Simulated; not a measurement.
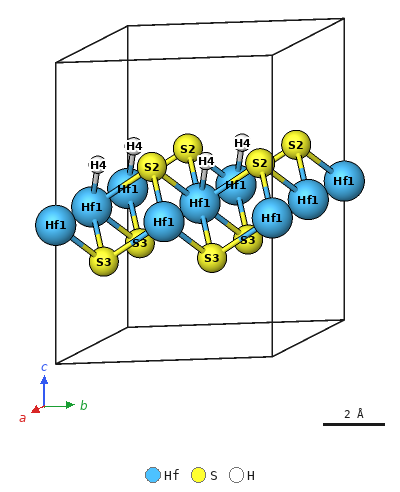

The structure (ball-and-stick view of the 2 × 2 repeat of the cell, with the vacuum cut short, seen slightly off an axis; atoms are numbered from 1 in the order of the input).

**HfHS2: single-point calculation (part 1 of 4)**

HfHS2 (slab, 4 atoms in the cell), computed with DFT, PBE, dispersion d3bj, plane waves, PAW, PAW set soft_1, spin-polarised.

The run did not end well. Figures and captions count atoms from 1; the log counts them from 0 in places.

What the program printed:
```
Warning: output.forces, output.stress, relax.cell or npt_langevin: where a Kohn–Sham band that disperses or a degenerate level is filled in part under the method tetrahedron, the forces or the stress that this run publishes need not agree with its energy (scf.occupations.method in the input reference, under Limitations); prefer a smearing scheme for the forces or the stress
Engine: dft, x86_64-unknown-linux-gnu
Pseudopotentials: kind: paw
Pseudopotential: Hf, paw, valence charge 26, recommended cutoff 420 eV (normal), [file]
Pseudopotential: S, paw, valence charge 6, recommended cutoff 420 eV (normal), [file]
Pseudopotential: H, paw, valence charge 1, recommended cutoff 420 eV (normal), [file]
Functional definition: PBE
  parameter kappa = 0.804
  parameter beta = 0.06672455060314922
  exchange = pbe_x(kappa = kappa, mu = beta*pi^2/3)
  correlation = pbe_c(beta = beta)
Crystal: 4 atoms, lattice volume = 208.763 Å³
Basis set: ecut = 420 eV, 4045 PW (Γ), exchange–correlation on 50×50×250 points (8 copies of the dense FFT grid, shifted against one another)
Bands: 24, of which v1, the nominal top of the filled ones, is band 20 counted from 1 (19 counted from 0)
Symmetry: 2 space group operations
k-points: 25 of 81 (time reversal used)
Non-local potential: Hf, projectors of the file, l = 0: 3, l = 1: 2, l = 2: 2, l = 3: 3
Non-local potential: S, projectors of the file, l = 0: 2, l = 1: 2, l = 2: 1
Non-local potential: H, projectors of the file, l = 0: 2, l = 1: 1
PAW form: soft (Blöchl's): semilocal exchange-correlation on the pseudo side does not see the compensation charge
PAW one-centre angular grid: Hf, 590 points (default); XC on 64 Gauss nodes
PAW one-centre angular grid: S, 110 points (default); XC on 64 Gauss nodes
PAW one-centre angular grid: H, 110 points (default); XC on 64 Gauss nodes
Initial density: superposition of atomic densities (neutral atoms: chi_scale 0, normalization atom)
Starting moments: Σ|m| = 1 μB on 1 of 4 sites
Initial wavefunctions: pseudopotential atomic-orbital guess
Functional: x = pbe(κ = 0.804, μ = 0.2195149727645171), c = pbe(β = 0.06672455060314922)
```

Time and hardware: the run behind this (4 atoms in its input) lasted 2.2 min of wall time on one thread of Intel Xeon Platinum 8259CL (Skylake/Cascade Lake), with a peak memory of 0.52 GiB. The command was `dft run input.yaml --threads 1 --pin off --max-ram 3072MiB --backend cpu --events-out ev --progress --plain --runs-dir out`. The host was shared with other jobs. The program was a development build.
